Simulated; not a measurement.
## Single-point calculation of SnO₂

- system: SnO₂ (P4₂/mnm, 6 atoms in the cell)
- method: DFT, PBE, PAW with the program's default frozen-core files, scalar-relativistic, no spin polarisation

It belongs to a series of runs on one base structure; here: volume scaled by 1, to set the pressure.

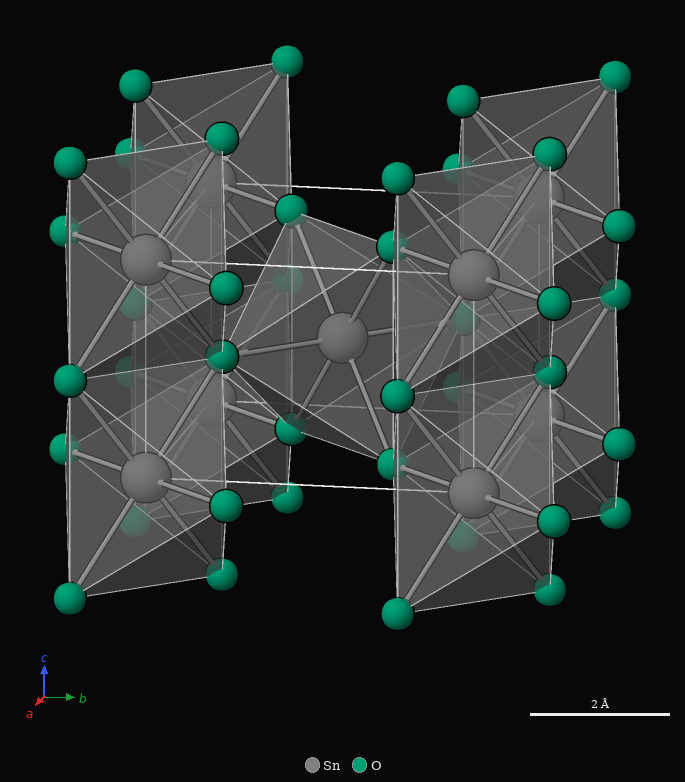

The structure (polyhedral view of the cell of the calculation, seen slightly off an axis; polyhedra are completed across the faces of the cell). An atom can appear more than once, as a periodic image.

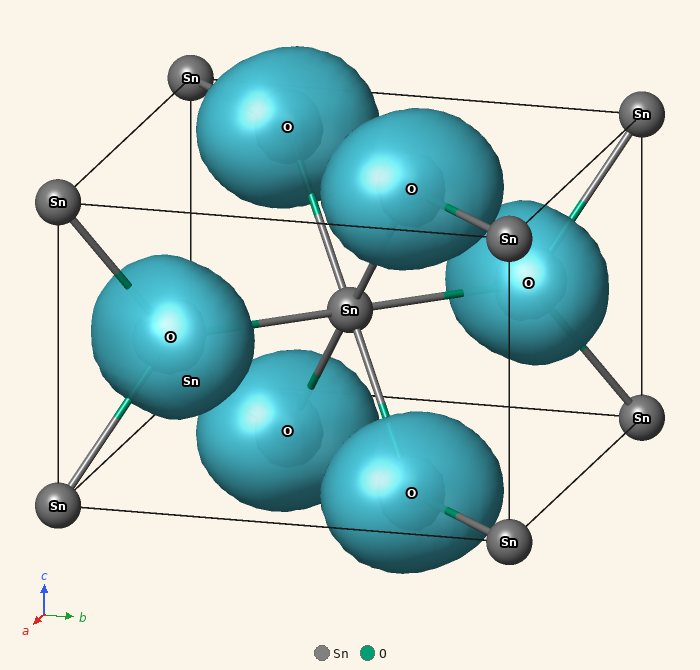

Isosurface of the electron localisation function at 0.7 (cyan), seen slightly off an axis. Only the valence region is drawn (cores and ρ < 0.01 e/Å³ removed). Sticks mark near contacts. The outline is the cell set on symmetry axes. Along the contacts the grid gives the following. Sn–O (2.09 Å): the ELF is about 0.25 at the midpoint. In a PAW calculation such maps are meaningful between the atoms, not at the nuclei.

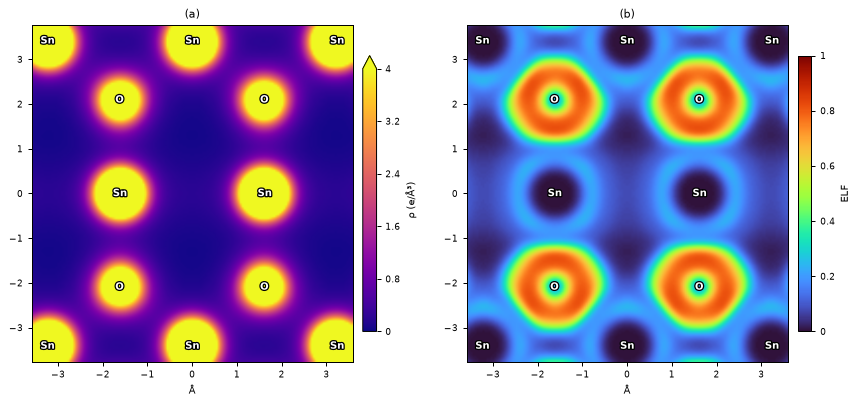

(a) valence pseudo-density; (b) ELF on the (110) plane of the conventional cell. Atoms in the plane: Sn and O. Sn–O (2.09 Å): ρ is about 0.63 e/Å³ halfway; the ELF is about 0.25 at the midpoint. Away from the nuclei the density in this plane falls to 0.04 e/Å³ at its lowest.

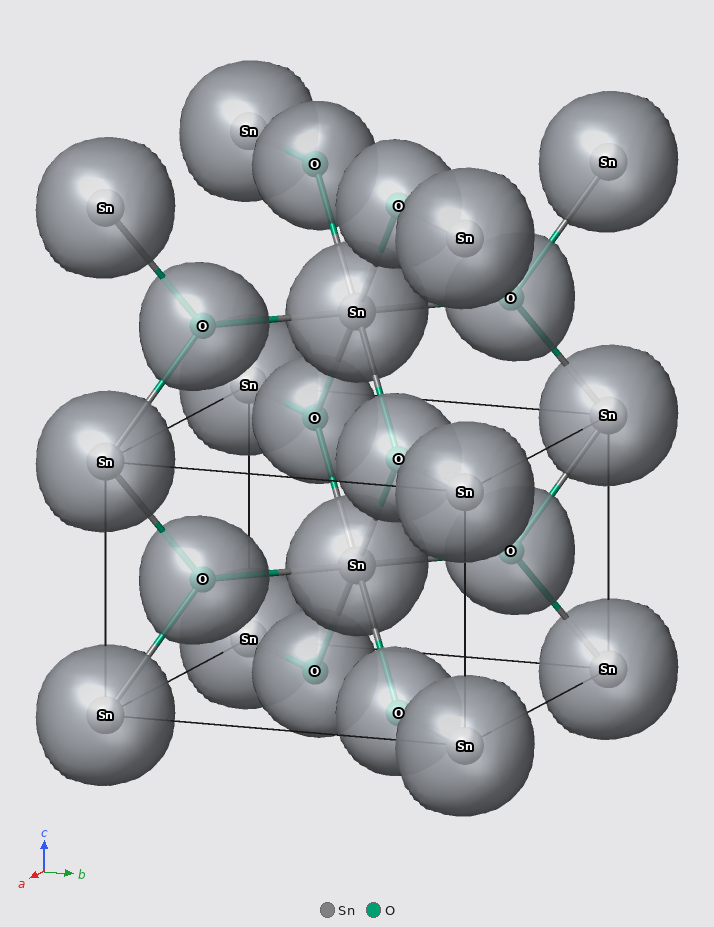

Isosurface of the valence charge density (pseudo) at 0.8 e/Å³ (grey), seen slightly off an axis. Sticks mark near contacts. The outline is the cell set on symmetry axes. At this value the density breaks into separate islands; it holds about 75 % of the electrons treated as valence (semicore included). It is pinched off along the Sn–O (2.09 Å) contacts. On the grid the lowest density along these lines, outside the cores, is 0.63 e/Å³ (Sn–O, 2.09 Å).

The input and output of the run follow.

**Input**
```yaml
crystal:
  lattice:
    - [4.8270264654, 0.0, 0.0]
    - [0.0, 4.8270264654, 0.0]
    - [0.0, 0.0, 3.2382908063]
  atoms:
    - { symbol: Sn, position: [0.0, 0.0, 0.0] }
    - { symbol: Sn, position: [0.5, 0.5, 0.5] }
    - { symbol: O, position: [0.3065719361, 0.3065719361, 0.0] }
    - { symbol: O, position: [0.6934280639, 0.6934280639, 0.0] }
    - { symbol: O, position: [0.8065719361, 0.1934280639, 0.5] }
    - { symbol: O, position: [0.1934280639, 0.8065719361, 0.5] }
kpoints:
  mp_grid: { grid: [7, 7, 10] }
scf:
  occupations: { method: fermi_dirac, width: 0.08 }
hamiltonian:
  xc: pbe
  pseudopotentials: { kind: paw }
output:
  forces: true
  stress: true
  eigenvalues: true
  write_density: true
  write_potential: true
  elf: true
  volumetric_format: npy
```

Command:
```bash
dft run input.yaml --threads 2 --pin off --max-ram 5120MiB --backend cpu --events-out ev --progress --plain --runs-dir out
```

**Log**
```
Engine: dft, aarch64-unknown-linux-gnu
Pseudopotentials: kind: paw
Pseudopotential: Sn, paw, valence charge 14, recommended cutoff 420 eV (normal), Sn.paw
Pseudopotential: O, paw, valence charge 6, recommended cutoff 420 eV (normal), O.paw
Functional definition: PBE
  parameter kappa = 0.804
  parameter beta = 0.06672455060314922
  exchange = pbe_x(kappa = kappa, mu = beta*pi^2/3)
  correlation = pbe_c(beta = beta)
Crystal: 6 atoms, lattice volume = 75.453 Å³
Basis set: ecut = 420 eV, 1495 PW (Γ), exchange–correlation on 72×72×48 points (8 copies of the dense FFT grid, shifted against one another)
Bands: 32, of which v1, the nominal top of the filled ones, is band 26 counted from 1 (25 counted from 0)
Symmetry: 16 space group operations
Space group: P42/mnm (ITA 136), of the structure as read, at distance tolerance 4.2e-5 Å
k-points: 60 of 490
Non-local potential: Sn, projectors of the file, l = 0: 2, l = 1: 2, l = 2: 2, l = 3: 2
Non-local potential: O, projectors of the file, l = 0: 2, l = 1: 2, l = 2: 1
PAW form: soft (Blöchl's): semilocal exchange-correlation on the pseudo side does not see the compensation charge
PAW one-centre angular grid: Sn, 590 points (default); XC on 64 Gauss nodes
PAW one-centre angular grid: O, 110 points (default); XC on 64 Gauss nodes
Initial density: superposition of atomic densities (neutral atoms: chi_scale 0, normalization atom), corrected by the library's trained network
Initial wavefunctions: pseudopotential atomic-orbital guess
Functional: x = pbe(κ = 0.804, μ = 0.2195149727645171), c = pbe(β = 0.06672455060314922)
SCF iter   1: F=—  HF=-14317.967338 eV  |F-HF|=—  |Δ(HF+E_count)|=         —  Δρ=1.29e-3  dr2=5.71e-4  ethr=1.77e-3  ⟨swp⟩=5.8  Hψ=8423  notcnv=0  defer=6
preconditioner: auto → Resta (q_TF=auto, 2.564 Å⁻¹)  ε∞=3.6  [insulator: Δε(μ)=0.683 eV  Ē_g=19.260 eV  σ=0.080 eV  W_gap=0.96  n_scr=18 (ndim 8)  ℏωp=30.8 eV  f_vac=0.036  D(μ)=0.00/eV (n_scr^D=0)  ε∞_Penn≈3.6]
SCF iter   2: F=—  HF=-14317.969260 eV  |F-HF|=—  |Δ(HF+E_count)|=   1.92e-3  Δρ=6.29e-4  dr2=1.14e-4  ethr=1.10e-6  ⟨swp⟩=2.1  Hψ=3943  notcnv=0  defer=10
SCF iter   3: F=—  HF=-14317.969514 eV  |F-HF|=—  |Δ(HF+E_count)|=   2.54e-4  Δρ=2.76e-4  dr2=3.32e-5  ethr=2.20e-7  ⟨swp⟩=2.9  Hψ=3428  notcnv=0  defer=10
SCF iter   4: F=—  HF=-14317.969512 eV  |F-HF|=—  |Δ(HF+E_count)|=   2.71e-6  Δρ=3.93e-5  dr2=1.08e-6  ethr=6.39e-8  ⟨swp⟩=2.0  Hψ=2646  notcnv=0  defer=10
iter 5 did not close the SCF: its close was put off for the readings that it lacked (scf_convergence_deferred on its scf_iter line)
SCF iter   5: F=-14317.969513 eV  HF=-14317.969513 eV  |F-HF|=9.53e-8  |Δ(HF+E_count)|=   1.60e-6  Δρ=1.13e-5  dr2=6.26e-8  ethr=2.09e-9  ⟨swp⟩=2.0  Hψ=2803  notcnv=0  defer=10
SCF iter   6: F=-14317.969513 eV  HF=-14317.969513 eV  |F-HF|=1.58e-9  |Δ(HF+E_count)|=   1.14e-7  Δρ=3.37e-6  dr2=5.13e-9  ethr=1.20e-10  ⟨swp⟩=10.3  Hψ=14034  notcnv=0
SCF 1 converged in 6 iterations: F = -14317.969513 eV  dr2 = 5.13e-9
  greatest PAW one-centre occupation: 0.996 electrons in one spin orbital (limit 2), on the Sn atom at site 1 (counted from 0), in its partial waves of l = 2
SCF converged after 6 iterations
Free energy (F): -14317.969513 eV
Harris-Foulkes:  -14317.969513 eV  (|F-HF|=1.58e-9)
Internal energy: -14317.969370 eV  (E = F + TS)
E sigma→0 (E₀):  -14317.969442 eV
Entropy (-TS):   -0.000143 eV (-0.024 meV/atom)
Fermi energy:    9.159651 eV
--- Per-component energies (eV) ---
  E_band       = -154.623520
  E_kinetic    = 1078.003463
  E_local      = -2963.197030  (includes V_loc(G=0)·N_el)
  E_nonlocal   = 133.839076
  E_hartree    = 1523.817474
  E_xc         = -1053.243919
  E_vxc        = -561.659715  (∫ρ·V_xc dr)
  E_paw        = -8928.353895  (= ΣΔE_a)
  E_vpaw       = -889.253033  (= ΣTr[D̂ρ^β])
  E_aug_tail   = 0.009863  (compensation charges beyond the density's cutoff)
  E_ewald      = -4108.844402
  E_smearing   = -0.000143  (= −TS)
  E_closure    = 0.000000  (closes the sum)
  Σ components = -14317.969513   (vs F -14317.969513, Δ=0.00e0)
--- Forces (eV/Å), atoms counted from 1 ---
  atom   1  Sn     0.00000000    -0.00000000     0.00000000
  atom   2  Sn     0.00000000     0.00000000     0.00000000
  atom   3  O      0.00030852     0.00030852     0.00000000
  atom   4  O     -0.00030852    -0.00030852     0.00000000
  atom   5  O      0.00030852    -0.00030852     0.00000000
  atom   6  O     -0.00030852     0.00030852     0.00000000
  max |Σ_I F_I| component: 1.73e-18 eV/Å
--- Stress (GPa, compression-positive) ---
        0.034133       0.000000       0.000000
        0.000000       0.034133       0.000000
        0.000000       0.000000       0.015406
  P = ⅓ Tr σ = 0.0279 GPa (0.279 kbar)
--- Band table (eV; the first three rows and the last of 60) ---
  k-point 0: bands = ["-12.2955", "-11.6373", "-11.4373", "-11.4113", "-11.4113", "-11.3387", "-11.3123", "-11.2433", "-11.2112", "-11.2112", "-9.9079", "-8.1967", "-8.1967", "-6.6789", "0.7854", "4.8517", "4.8517", "4.9730", "5.8423", "6.7648", "6.7766", "7.4939", "7.4939", "8.0076", "8.0076", "8.7436", "9.4250", "14.4487", "14.8228", "14.8228", "18.8851", "18.9700"]
  k-point 1: bands = ["-12.2533", "-11.5919", "-11.4903", "-11.4903", "-11.4220", "-11.3450", "-11.3091", "-11.2435", "-11.2225", "-11.2225", "-9.8542", "-8.0622", "-8.0622", "-6.7443", "0.7845", "4.8809", "4.9388", "4.9388", "5.9056", "6.0519", "6.6875", "7.1301", "7.1301", "8.0324", "8.0324", "8.6678", "10.1366", "14.6364", "15.2343", "15.2343", "18.1043", "19.7185"]
  k-point 2: bands = ["-12.1372", "-11.6788", "-11.6788", "-11.4898", "-11.3790", "-11.3561", "-11.3002", "-11.2467", "-11.2467", "-11.2445", "-9.6810", "-7.7282", "-7.7282", "-6.9470", "0.8014", "4.7048", "4.8082", "5.1721", "5.1721", "6.0920", "6.3768", "6.3768", "6.4005", "7.9920", "7.9920", "8.4482", "11.3944", "14.9954", "16.2329", "16.2329", "17.4733", "20.1033"]
  k-point 59: bands = ["-12.1259", "-12.0882", "-11.6661", "-11.6122", "-11.3058", "-11.3055", "-11.2575", "-11.2568", "-11.2141", "-11.2134", "-8.2678", "-8.2024", "-6.9797", "-6.9296", "1.0377", "1.1032", "3.9991", "4.0023", "5.4364", "6.2331", "6.2878", "7.0196", "7.7851", "7.8023", "7.9274", "7.9493", "13.1914", "13.2286", "17.2161", "17.4616", "19.1586", "19.3290"]
```

**File rho_z.tsv**
```
# z_ang	rho[e/angstrom^3]
# format = dft-planar-average/11
# lattice	4.827026465	0.000000000	0.000000000
# lattice	0.000000000	4.827026465	0.000000000
# lattice	0.000000000	0.000000000	3.238290806
# sites	6
# site	50	0.000000000	0.000000000	0.000000000
# site	50	2.413513233	2.413513233	1.619145403
# site	8	1.479830849	1.479830849	0.000000000
# site	8	3.347195616	3.347195616	0.000000000
# site	8	3.893344082	0.933682384	1.619145403
# site	8	0.933682384	3.893344082	1.619145403
0.000000	1.158737e0
0.134929	1.081148e0
0.269858	8.839117e-1
0.404786	6.486970e-1
0.539715	4.539208e-1
0.674644	3.376733e-1
0.809573	3.006345e-1
0.944501	3.376733e-1
1.079430	4.539208e-1
1.214359	6.486970e-1
1.349288	8.839117e-1
1.484217	1.081148e0
1.619145	1.158737e0
1.754074	1.081148e0
1.889003	8.839117e-1
2.023932	6.486970e-1
2.158861	4.539208e-1
2.293789	3.376733e-1
2.428718	3.006345e-1
2.563647	3.376733e-1
2.698576	4.539208e-1
2.833504	6.486970e-1
2.968433	8.839117e-1
3.103362	1.081148e0
```

**File v_z.tsv**
```
# z_ang	v_es[eV]	v_tot[eV]
# format = dft-planar-average/11
# xc	pbe
# density_cutoff_ev	1680
# datasets	Sn=:simpson_from_first_knot:soft	O=:simpson_from_first_knot:soft
# lattice	4.827026465	0.000000000	0.000000000
# lattice	0.000000000	4.827026465	0.000000000
# lattice	0.000000000	0.000000000	3.238290806
# sites	6
# site	50	0.000000000	0.000000000	0.000000000
# site	50	2.413513233	2.413513233	1.619145403
# site	8	1.479830849	1.479830849	0.000000000
# site	8	3.347195616	3.347195616	0.000000000
# site	8	3.893344082	0.933682384	1.619145403
# site	8	0.933682384	3.893344082	1.619145403
0.000000	6.128935e0	-6.159505e0
0.134929	6.232588e0	-5.881462e0
0.269858	6.559131e0	-5.099209e0
0.404786	7.072725e0	-3.969573e0
0.539715	7.805165e0	-2.571153e0
0.674644	8.451173e0	-1.378308e0
0.809573	8.611749e0	-1.002158e0
0.944501	8.451173e0	-1.378308e0
1.079430	7.805165e0	-2.571153e0
1.214359	7.072725e0	-3.969573e0
1.349288	6.559131e0	-5.099209e0
1.484217	6.232588e0	-5.881462e0
1.619145	6.128935e0	-6.159505e0
1.754074	6.232588e0	-5.881462e0
1.889003	6.559131e0	-5.099209e0
2.023932	7.072725e0	-3.969573e0
2.158861	7.805165e0	-2.571153e0
2.293789	8.451173e0	-1.378308e0
2.428718	8.611749e0	-1.002158e0
2.563647	8.451173e0	-1.378308e0
2.698576	7.805165e0	-2.571153e0
2.833504	7.072725e0	-3.969573e0
2.968433	6.559131e0	-5.099209e0
3.103362	6.232588e0	-5.881462e0
```

**Results in brief**

| quantity | value |
| --- | --- |
| outcome | converged |
| space group (tolerance 0.01 Å) | P4₂/mnm (136) |
| electrons treated | 52 |
| free energy | −14317.9695 eV |
| Fermi energy | 9.160 eV |
| pressure | 0.03 GPa |
| largest force (length of the vector) | under 0.001 eV/Å |
| hardware | 2 threads of Arm Neoverse V1, 24 GiB of memory available, shared host |
| wall time | 6.2 s (CPU time 12 s) |
| peak memory | 0.41 GiB |
